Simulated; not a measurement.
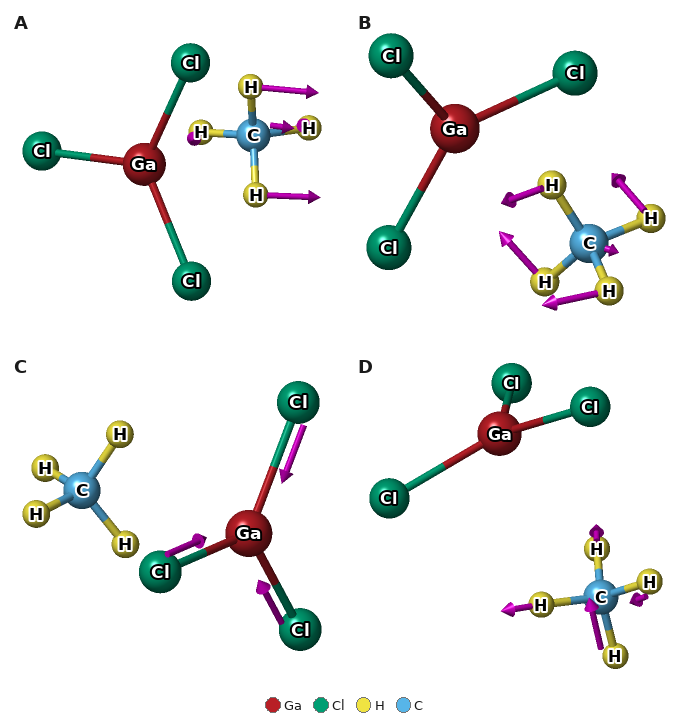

4 normal modes of one molecule or complex, as arrows. Harmonic vibrations computed with RKS PBE0-D4/def2-TZVP at a stationary point of the same level.

> Match the panels to the wavenumbers 42 cm⁻¹, 378 cm⁻¹, 1331 cm⁻¹, 3152 cm⁻¹.

A: 42 cm⁻¹
B: 1331 cm⁻¹, H–C–H bending
C: 378 cm⁻¹, in-phase stretching of 3 Ga–Cl bonds
D: 3152 cm⁻¹, out-of-phase stretching of 2 C–H bonds

A run of the PBE0-D4/def2-TZVP vibrational analysis behind this (9 atoms in its input) needed 97 s of wall time on 8 threads of Arm Neoverse V2. The host was shared, so the time is rough. The program was a development build.
